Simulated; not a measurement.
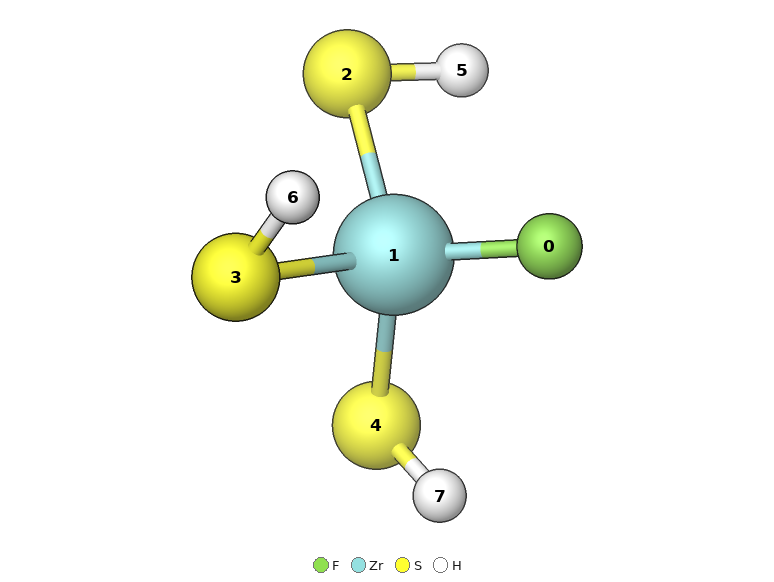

The picture shows the input geometry. Atoms are numbered from 0, in the order of the input.

Input:

```yaml
crystal:
  periodic: [false, false, false]
  atoms:
    - {symbol: F, position_ang: [-1.558568, 0.262657, 1.183412]}
    - {symbol: Zr, position_ang: [-0.064855, 0.010911, 0.048666]}
    - {symbol: S, position_ang: [2.027754, 0.220583, 1.255822]}
    - {symbol: S, position_ang: [-0.015061, 1.638526, -1.748142]}
    - {symbol: S, position_ang: [-0.076706, -2.185003, -0.979927]}
    - {symbol: H, position_ang: [1.505755, -0.452611, 2.302628]}
    - {symbol: H, position_ang: [-0.407332, 2.609151, -0.896378]}
    - {symbol: H, position_ang: [-1.410978, -2.104214, -1.166081]}
basis:
  gaussian: {orbitals: def2-SVP}
hamiltonian: {xc: {name: r2SCAN}, dispersion: rvv10}
md: {timestep: 1 fs, n_steps: 30, ensemble: nvt_nose_hoover, temperature: 500, initial_velocities: maxwell_boltzmann, seed: 322}
```

It was started with:

```sh
dft run in.yaml --threads 4 --pin off --events-out ev --progress --plain --max-ram 10444MiB
```

What the program printed (its end):

```
mean field -36540.77854993 eV, -1342.8488434805 hartree, gradient 1.2e-5 eV, S^2 0.000000; 1 other end points of the search recorded, 0 dependent functions left out
the calculation of the forces begins
reference -36540.77857981 eV, -1342.8488445789 hartree; 36, 36 occupied and 78, 78 virtual orbitals, 1215 factors
md step    30: t =    30.00 fs  T =   243.0 K  F+E_penalty+E_count = -36540.77854993 eV  E_kin = 0.188481 eV  conserved = -36540.59503898 eV  (31 SCF iters)
Total energy: -36540.77857981 eV, -1342.8488445789 hartree
Atom 0 at    -1.549515     0.399603     1.278969 Å, force    -0.161300    -0.099082    -0.018939 eV/Å
Atom 1 at    -0.120132    -0.006546     0.073608 Å, force    -0.206275    -0.014516     0.225974 eV/Å
Atom 2 at     1.986459     0.232797     1.137824 Å, force     0.325640    -0.390670     0.804446 eV/Å
Atom 3 at     0.076564     1.556325    -1.697190 Å, force    -0.694257     1.103257     0.097518 eV/Å
Atom 4 at     0.027759    -2.143809    -1.020194 Å, force    -1.013591    -0.153182    -0.632441 eV/Å
Atom 5 at     1.464155    -0.620321     2.096764 Å, force     0.283152     0.372374    -0.313306 eV/Å
Atom 6 at    -0.685059     2.381777    -0.851866 Å, force     0.584625    -0.469032    -0.647744 eV/Å
Atom 7 at    -1.183119    -1.794664    -1.649821 Å, force     0.882007    -0.349149     0.484491 eV/Å
Dipole moment:    -0.316951     0.049900     0.105282 e Å
```

Self-consistency was reached.

Timing: a run of the calculation behind this (8 atoms in its input) took 3.6 min (wall time) on 4 threads of Arm Neoverse V1. The host was shared, and the program was a development build.
